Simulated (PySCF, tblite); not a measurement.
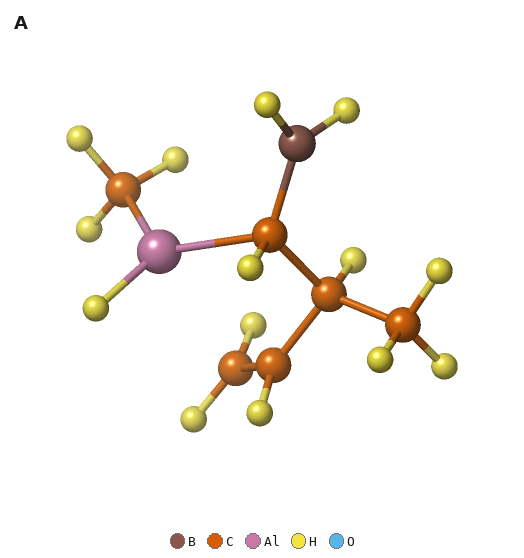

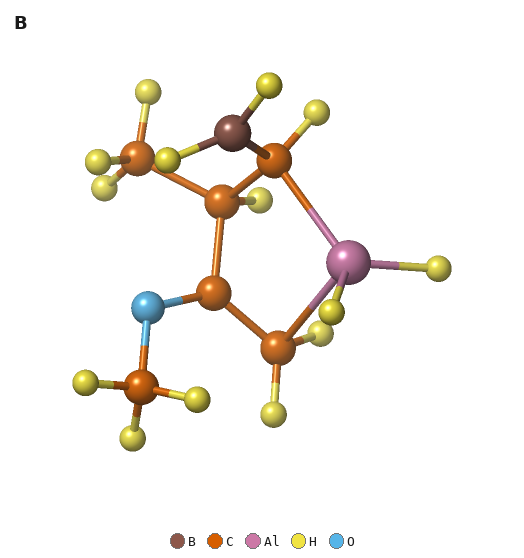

Two related species, optimised with GFN2-xTB; properties computed with PySCF 2.14.0. Both: charge 0, singlet.

Question. What are A and B?

Answer. A is C6H14AlB, B is C6H14AlBO.

Compare them. With PBE0/pcSseg-1: dipole moment (D), HOMO–LUMO gap (eV), HOMO energy (Kohn–Sham orbital) (eV), shielding of Al (ppm), Hirshfeld charge of Al (e), IAO charge of Al (e). With GFN2-xTB: mean Al–C length (Å), mean Al–H length (Å).

| quantity | A | B |
| --- | --- | --- |
| dipole moment (D) | 2.43 | 4.05 |
| HOMO–LUMO gap (eV) | 6.46 | 6.30 |
| HOMO energy (Kohn–Sham orbital) (eV) | −7.39 | −7.26 |
| shielding of Al (ppm) | 384.7 | 433.3 |
| Hirshfeld charge of Al (e) | 0.46 | 0.37 |
| IAO charge of Al (e) | 0.85 | 0.64 |
| mean Al–C length (Å) | 2.019 | 2.202 |
| mean Al–H length (Å) | 1.552 | 1.554 |

Each is one conformer, and GFN2-xTB frequency runs at these geometries show minima.

The geometry is semi-empirical. Around Al, B such bond lengths and angles can be off by a tenth of an ångström or more and by several degrees, and values that hang on the shape move with them.

Wall-clock times with 22 to 23 atoms in the input: PBE0/pcSseg-1 NMR shielding in PySCF (2 runs), 62 to 78 s each. They ran on one thread of Arm Neoverse N1. Each time covers all that its run computed. The hosts were shared with other jobs, which can slow a run.
